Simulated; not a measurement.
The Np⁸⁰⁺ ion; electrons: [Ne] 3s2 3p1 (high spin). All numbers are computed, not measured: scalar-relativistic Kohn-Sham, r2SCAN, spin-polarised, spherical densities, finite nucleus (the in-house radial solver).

```
Z 93
configuration [Ne] 3s2 3p1 4s0 3d0 4p0
relativity scalar-relativistic
functional r2scan,r2scan
spin polarised
nucleus finite rms 5.7436 fm
c 137.035999084
```

Wanted: the radial spin density.

The curve integrates to 1 unpaired electron, held by 3p (+1). Its largest value, 9.05 electrons/bohr, lies near r = 0.13 bohr. Regions of the opposite sign are negligible.

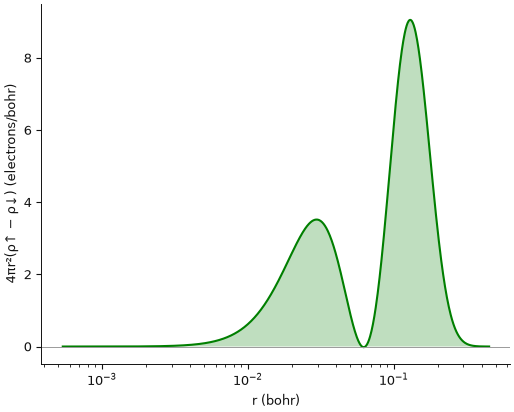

Timing: the run behind this needed 0.11 s of wall time on one thread (processor not recorded).
